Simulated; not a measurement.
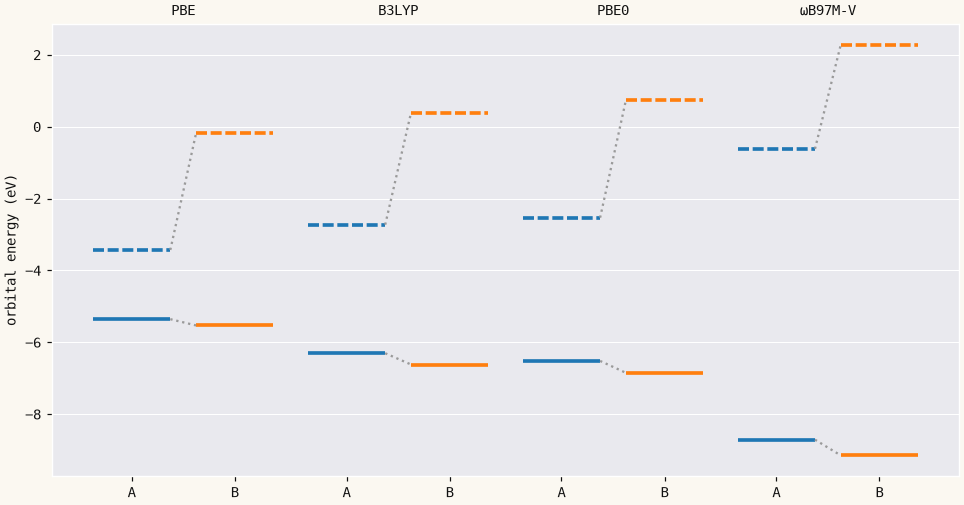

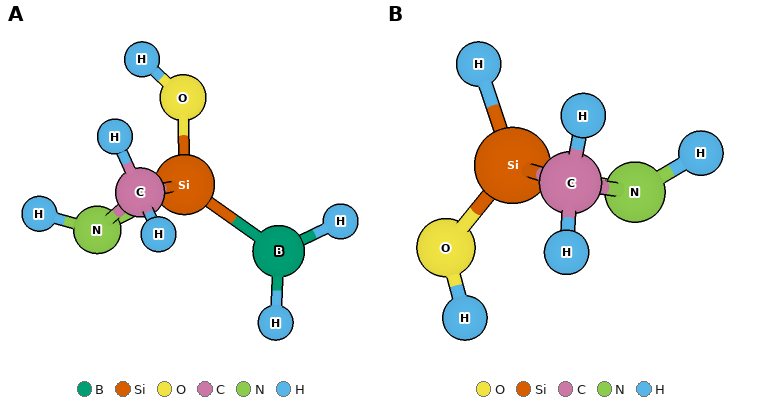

One change: A, CH₆BNOSi (SMILES B[Si@]1(O)CN1), becomes B, CH₅NOSi (SMILES O[Si@H]1CN1). BH₂ on Si is replaced by H. HOMO (solid) and LUMO (dashed) computed in def2-TZVPP at PBE0-D4/def2-TZVP geometries, both minima by their frequencies, gas phase. Empty levels above zero depend strongly on the basis.

What does the change do to HOMO and LUMO?

Answer. PBE: the HOMO falls by 0.17 eV, the LUMO rises by 3.25 eV, and the separation goes from 1.93 to 5.35 eV. B3LYP: the HOMO falls by 0.31 eV, the LUMO rises by 3.11 eV, and the separation goes from 3.58 to 7.00 eV. PBE0: the HOMO falls by 0.33 eV, the LUMO rises by 3.27 eV, and the separation goes from 3.99 to 7.59 eV. ωB97M-V: the HOMO falls by 0.44 eV, the LUMO rises by 2.90 eV, and the separation goes from 8.09 to 11.43 eV.

Do the functionals agree on the effect?

Answer. They agree on the direction for both levels; the HOMO shift lies between −0.44 and −0.17 eV and the LUMO shift between 2.90 and 3.27 eV, while the separations themselves differ by up to 6.2 eV between functionals.
